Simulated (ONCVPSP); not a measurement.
# An ONCV potential for N, from input to tests

Aim: build the potential from the settings below, then test how well it stands in for the atom: other configurations, scattering, ghost states and the plane-wave cutoff that it needs.

Program: ONCVPSP 4.0.1.1 (patched build). Reference atom: LDA (Perdew-Wang 92), scalar-relativistic, spherical and spin-unpolarised. All values are calculated.

## Step 1: The design

Typed settings, in words:

```
element                 : nitrogen (N, Z = 7)
type                    : optimised norm-conserving Vanderbilt (ONCV)
frozen core             : [He]
valence charge          : 5
reference configuration : 2s1.75 2p3.25
partial waves           : 2s: rc 1.10 bohr, ncon 4, nbas 8, qcut 4.8 1/bohr, 1 projector; 2p: rc 1.25 bohr, ncon 4, nbas 9, qcut 6.9 1/bohr, 2 projectors, debl 1.7 Ha
local potential         : polynomial inside 0.95 bohr (lpopt 4, dvloc0 0 Ha)
core correction         : Teter function, fcfact 3.25, rcfact 1.1
```

An earlier all-electron run gives the scale for the radii.

All-electron outer shells of the reference configuration (LDA (PZ), scalar-relativistic, ld1.x):

```
shell  level (eV)  outermost node (bohr)  outermost maximum (bohr)
   1s     -381.71                      –                      0.15
   2s      -18.54                   0.32                      1.02
   2p       -7.34                      –                      0.97
```

## Step 2: Generating the potential

File N.dat:

```
# ATOM AND REFERENCE CONFIGURATION
# atsym  z   nc   nv     iexc    psfile
  N 7.00    1    2  -001012      upf
#
#   n    l    f
    1    0    2.00
    2    0    1.75
    2    1    3.25
#
# PSEUDOPOTENTIAL AND OPTIMIZATION
# lmax
    1
#
#   l,   rc,      ep,       ncon, nbas, qcut
    0    1.10    0.00    4    8    4.80
    1    1.25    0.00    4    9    6.90
#
# LOCAL POTENTIAL
# lloc, lpopt,  rc(5),   dvloc0
    4    4    0.95    0.00
#
# VANDERBILT-KLEINMAN-BYLANDER PROJECTORs
# l, nproj, debl
    0    1    1.90
    1    2    1.70
#
# MODEL CORE CHARGE
# icmod, fcfact, rcfact
    3    3.25    1.10
#
# LOG DERIVATIVE ANALYSIS
# epsh1, epsh2, depsh
   -2.00    5.00    0.02
#
# OUTPUT GRID
# rlmax, drl
    6.00    0.01
#
# TEST CONFIGURATIONS
# ncnf
    4
# nvcnf
#   n    l    f
    2
    2    0    2.00
    2    1    3.00
#
    2
    2    0    2.00
    2    1    2.00
#
    2
    2    0    2.00
    2    1    1.00
#
    2
    2    0    0.00
    2    1    5.00
#
```

Command:

```
$ oncvpsp.x < N.dat > N.out
```

The output, N.out (without the consistency checks and plot data):

```text
ONCVPSP  (Optimized Norm-Conservinng Vanderbilt PSeudopotential)
scalar-relativistic version 4.0.1.1, modified

#   n    l    f        energy (Ha)
    1    0    2.00    -1.4026905E+01
    2    0    1.75    -6.8115047E-01
    2    1    3.25    -2.6980639E-01

Reference configufation results
  iterations    23
  all-electron total energy (Ha)   -5.39517837D+01

Begin loop to  construct optimized pseudo wave functions
and semi-local pseudopoentials for all angular momenta

Calculating optimized projector #   1

 for l=   0

    Fraction of norm inside rc  0.408188
    Optimizing pswf for qcut=   4.78 a_B^-1,  ecut=  11.44 Ha
    Residual kinetic energy error=  1.15D-02 Ha

    Energy error per electron        Cutoff
         Ha          eV             Ha
         0.01000     0.27211       12.16
         0.00100     0.02721      108.87
         0.00010     0.00272      143.07
         0.00001     0.00027      189.41

   Wellstate for l =  1  n =  3
     eigenvalue =   1.4302
     asymptotic potential =   1.9302
     half-point radius =  2.3821

Calculating optimized projector #   1

 for l=   1

    Fraction of norm inside rc  0.473688
    Optimizing pswf for qcut=   6.90 a_B^-1,  ecut=  23.78 Ha
    Residual kinetic energy error=  2.05D-03 Ha

    Energy error per electron        Cutoff
         Ha          eV             Ha
         0.01000     0.27211       18.92
         0.00100     0.02721       35.54
         0.00010     0.00272      159.11
         0.00001     0.00027      186.05

Calculating optimized projector #   2

 for l=   1

    Fraction of norm inside rc  0.199859
    Optimizing pswf for qcut=   6.90 a_B^-1,  ecut=  23.78 Ha
    Residual kinetic energy error=  5.01D-03 Ha

    Energy error per electron        Cutoff
         Ha          eV             Ha
         0.01000     0.27211       21.69
         0.00100     0.02721       30.23
         0.00010     0.00272       78.84
         0.00001     0.00027      164.66

Construct Vanderbilt / Kleinmman-Bylander projectors

B matrix Hermiticity error, ll=   1
   1   2    9.3691E-05

  Orthonormal projector coefficients -5.6091E+00 -2.1812E+00

Model core correction analysis
  based on d2Exc/dn_idn_j

d2excae - all-electron derivatives

   -5.013861D-02   -4.381083D-02
   -4.381278D-02   -4.189710D-02

d2excps - pseudofunction derivatives with no core correction

   -5.137124D-02   -4.697745D-02
   -4.697875D-02   -4.503003D-02

rms 2nd derivative error    2.801138E-03

rmatch, rhocmatch    0.4553    5.9604

Teter function model core charge with specified parameters

d2excps - pseudofunction derivatives with core correction

   -5.021733D-02   -4.623978D-02
   -4.624092D-02   -4.444557D-02

rms 2nd derivative error    2.138723E-03

Pseudoatom total energy   -9.517821

Diagnostic tests using Vanderbilt-Kleinman-Bylander pseudopotentials
  1 or more projectors used as specified by nproj input data

   l    rcore       rmatch      e in        delta e   norm test  slope test

   0   1.1035545   1.1370608  -0.6811505  -0.0000096   0.9999985   1.0000328

   1   1.2512710   1.2892623  -0.2698064  -0.0000034   1.0000293   1.0000437
   1   1.2512710   1.2892623   1.4301936  -0.0000010   1.0001261   1.0001261

 Testing for bound ghosts
   n   l    E NL Schr. Eq   E Basis Diag.   E Cutoff

   1   0       -0.681160       -0.660096    153.43

   2   1       -0.269810       -0.247642    251.64

 Testing for highly-localized positive-energy ghosts
       l    <radius>/rc     E Basis Diag.   E Cutoff

Test configuration 0

   n   l     f        eae           eps        diff
   1   0  2.0000  -14.02690464
   2   0  1.7500   -0.68115047   -0.68116008   -9.61D-06
   2   1  3.2500   -0.26980639   -0.26980980   -3.42D-06

    Total energies and differences
      AE_ref= -5.39517837D+01  AE_tst= -5.39517837D+01  dif=  0.00D+00
      PS_ref= -9.51782078D+00  PS_tst= -9.51782078D+00  dif=  1.78D-15
      PSP excitation error= -1.78D-15

Test configuration 1

   n   l     f        eae           eps        diff
   1   0  2.0000  -14.02021223
   2   0  2.0000   -0.67696345   -0.67702425   -6.08D-05
   2   1  3.0000   -0.26603821   -0.26581976    2.18D-04

    Total energies and differences
      AE_ref= -5.39517837D+01  AE_tst= -5.40545669D+01  dif= -1.03D-01
      PS_ref= -9.51782078D+00  PS_tst= -9.62064032D+00  dif= -1.03D-01
      PSP excitation error=  3.64D-05

Test configuration 2

   n   l     f        eae           eps        diff
   1   0  2.0000  -14.64322031
   2   0  2.0000   -1.18520382   -1.18479008    4.14D-04
   2   1  2.0000   -0.76502799   -0.76226004    2.77D-03

    Total energies and differences
      AE_ref= -5.39517837D+01  AE_tst= -5.35499663D+01  dif=  4.02D-01
      PS_ref= -9.51782078D+00  PS_tst= -9.11717048D+00  dif=  4.01D-01
      PSP excitation error=  1.17D-03

Test configuration 3

   n   l     f        eae           eps        diff
   1   0  2.0000  -15.45785262
   2   0  2.0000   -1.79689495   -1.79298107    3.91D-03
   2   1  1.0000   -1.38248897   -1.37031854    1.22D-02

    Total energies and differences
      AE_ref= -5.39517837D+01  AE_tst= -5.24852504D+01  dif=  1.47D+00
      PS_ref= -9.51782078D+00  PS_tst= -8.05906685D+00  dif=  1.46D+00
      PSP excitation error=  7.78D-03

Test configuration 4

   n   l     f        eae           eps        diff
   1   0  2.0000  -14.07054543
   2   1  5.0000   -0.29406316   -0.29493205   -8.69D-04

    Total energies and differences
      AE_ref= -5.39517837D+01  AE_tst= -5.32294020D+01  dif=  7.22D-01
      PS_ref= -9.51782078D+00  PS_tst= -8.79721988D+00  dif=  7.21D-01
      PSP excitation error=  1.78D-03
```

Wall time 2.8 s (1 thread of Neoverse-N1, shared host).

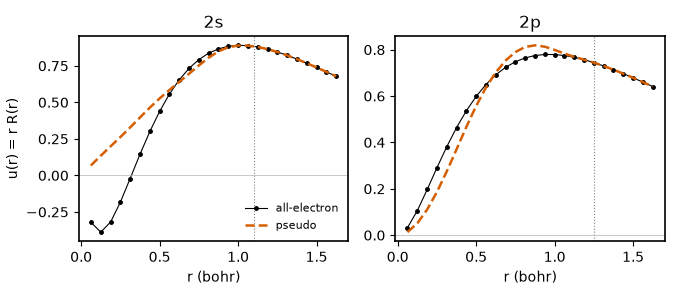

Bound waves of the atom and their pseudo partners (2s, 2p), with the matching radii dotted. The curves join 26 sampled radii.

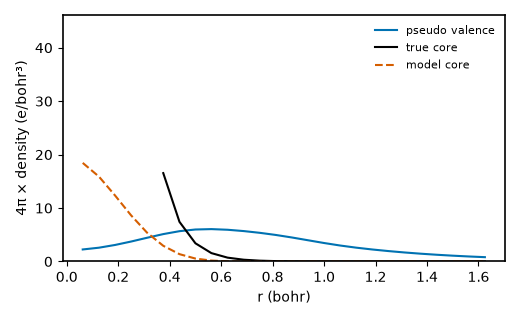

Valence density, true core and model core. The true core is left out near the nucleus, where the program caps it.

## Step 3: The configuration tests of the same run

Excitation and ionisation energies from 2s1.75 2p3.25, with the error of the potential.

```tsv
valence configuration	charge	ΔE all-electron (eV)	error AE − PS (meV)
2s2 2p3	0	-2.797	+1.0
2s2 2p2	+1	10.934	+32
2s2 2p1	+2	39.906	+212
2s0 2p5	0	19.657	+48
```

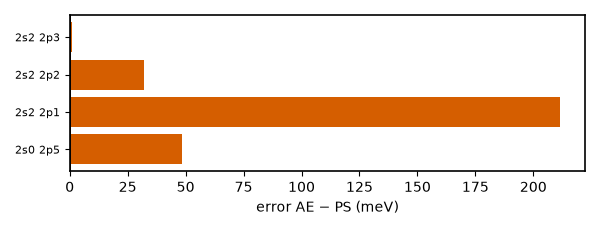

Error of the potential in each test configuration.

## Step 4: Scattering by logarithmic derivatives

Taken from the files of the generation run. The phase is arctan(r·R′/R) of the radial function R, unwrapped, with energies in Ha. A pole is an energy at which the radial function vanishes at the test radius. The pseudo phase is shifted by a multiple of π to meet the all-electron one at the reference energy. Levels narrower than the energy grid can be missing from the poles. The last column is the largest difference on the grid between −0.5 and +0.5 Ha.

| channel | radius (bohr) | reference (Ha) | poles AE | poles PS | window around the reference with phases within 0.05 rad (Ha) | largest difference near zero (rad) |
| --- | --- | --- | --- | --- | --- | --- |
| s | 1.12 | -0.68 | 3.16 | 2.77 | below 3.5 | 0.003 |
| p | 1.27 | -0.27 | 1.49 | 1.49 | the whole range | 0.000 |

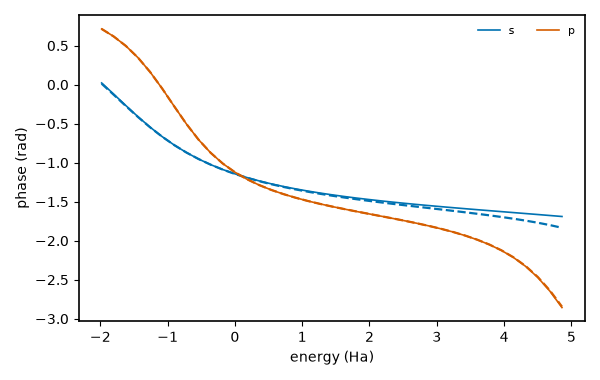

All-electron (solid) and pseudo (dashed) phases against energy.

## Step 5: Convergence and ghost test

From the same output: the cutoffs (Ha) at which the residual kinetic energy of the hardest occupied pseudo-wave falls to 1 and 0.1 mHa per electron are 109 Ha and 159 Ha.

The program's own ghost test: no bound ghost flagged; no localised positive-energy state flagged.

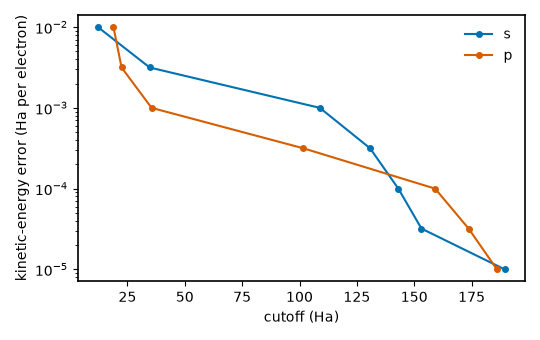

Convergence profile of the first projector's wave in each channel.

## Step 6: Outcome

```
                                                quantity                  value
  cutoffs for 1 and 0.1 mHa per electron, occupied waves      109 Ha and 159 Ha
                                            bound ghosts             none found
                                          GHOST(+) flags     none at low energy
                            largest test error (AE − PS)  +212 meV, for 2s2 2p1
largest phase difference near zero energy, channels read              0.003 rad
 rms error of d²Exc/dn², without and with the model core      2.80 and 2.14 mHa
```

The worst unpolarised test, 2s2 2p1, is off by 212 meV on 39.9 eV; by total energies transferability rates as poor. The potential is very hard: the looser tolerance needs 109 Ha. At the looser tolerance the 2s wave is the slowest; 2p needs 36 Ha. The program's ghost test flags no bound state. Near zero energy the phases of the channels with partial waves agree within 0.003 rad. All of this concerns the isolated atom, not yet a solid.
